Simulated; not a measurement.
# Does disorder add resistance in series? Ru(0001) layers with 75 % Nb

Two lengths of the disordered region are known. What area resistance does the third give?

**Method.** Plane waves with PAW datasets at their recommended cutoffs (420 eV for most), Fermi-Dirac smearing; ballistic transmission by layer matching. The area resistance is RA = A (h/2e²)(1/T − 1/N), with T the zone-mean transmission per spin and N the lead's channels, both averaged over a few energies near the Fermi level; for magnets each spin is taken apart, with h/e², and the two conduct in parallel. Lateral cell 2x2, PBE, a fresh random draw for each length.

Results; the value marked ? is to be predicted:

| length (Å) | channels N | RA (fΩ m²) |
| --- | --- | --- |
| 4.28 | 5.480 | 0.683 |
| 12.8 | 5.460 | 1.24 |
| 21.4 | 5.480 | ? |

**Estimate by hand.**

Ohm's law makes RA linear in the length: the slope is (1.24 − 0.683)/(12.8 − 4.28) = 0.0647 fΩ m² per Å, or 65 µΩ cm. Then 1.24 + 0.0647 × 8.56. Predicted: 1.79 fΩ m².

**The withheld run.**

1.69 fΩ m², so the prediction is 5.7 % too high. The three lengths together give 59 µΩ cm. The two increments are 0.55 and 0.46 fΩ m², roughly as Ohm's law has it, though with one draw for each length that is a weak test.

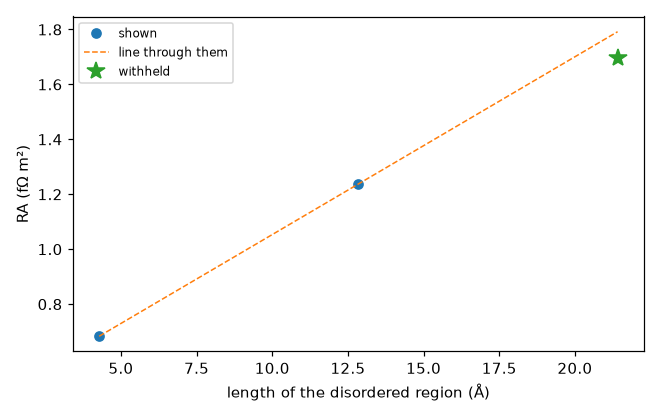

Area resistance against length.

Caveats: The scatterers repeat sideways with the small cell. The slope is a raw one; a model of isotropic scattering puts it 1.01 times the bulk value over these lengths. Atoms sit unrelaxed on the host's lattice, and the pair may not mix at random in practice.

Measured cost of this study's runs, whether or not they are used above (SCF and transmission, PBE, k-mesh 5×5×1, cutoff 420 eV), all on 8 threads of Intel Xeon Platinum 8581C at 2.30GHz (Emerald Rapids), shared host:

| formula | atoms | wall time |
| --- | --- | --- |
| NbRu7 | 48 | 1.7 min |
| Nb9Ru23 | 64 | 4.1 min |
| Nb3Ru5 | 80 | 7 min |
